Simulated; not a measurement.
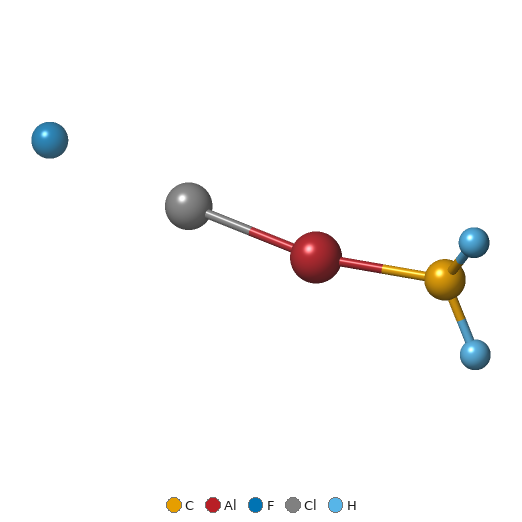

Every bond is drawn as one stick, whatever its order.

The species has charge −1 and is a spin singlet. The computed structure is the end point of a PBE-D4/def2-SVPD optimisation. No frequency run is at hand to confirm it as a minimum.

Describe the molecule.

Formula CH2AlClF(-). Judged by distances it falls into 2 fragments: CH2AlCl, F.

Timing: a run of the calculation behind this (6 atoms in its input) took 32 s (wall time) on 2 threads of Arm Neoverse V2. The host was shared, so the time is rough. The program was a development build.
